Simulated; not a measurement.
The neptunium ion Np⁸⁰⁺ in the configuration [Ne] 3s2 3p1 (open shells shared over both j by 2j + 1). The calculation used the in-house radial solver at this level: Dirac Kohn-Sham, BLYP, spin-unpolarised, spherical densities, finite nucleus.

```
Z 93
configuration [Ne] 3s2 3p1 4s0 3d0 4p0
relativity Dirac
functional b88,lyp
spin unpolarised
j_filling average
nucleus finite rms 5.7436 fm
c 137.035999084
```

Wanted: the number of electrons inside radius r (solid) and the radial density 4πr²ρ (dashed).

The count levels off at 13 electrons. Half of them lie within 0.0503 bohr, 90 % within 0.144 bohr and 99 % within 0.225 bohr. The radial density has a minimum at 0.0192 bohr, where the count stands at 2.2; this parts the shells that the density resolves.

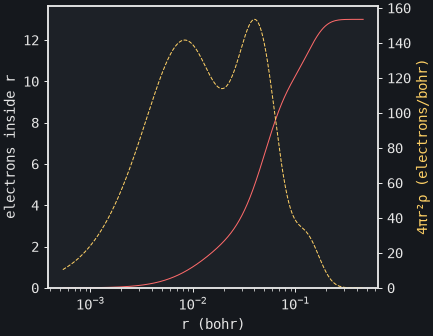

Cost: the run behind this needed 0.09 s of wall time on one thread (processor not recorded).
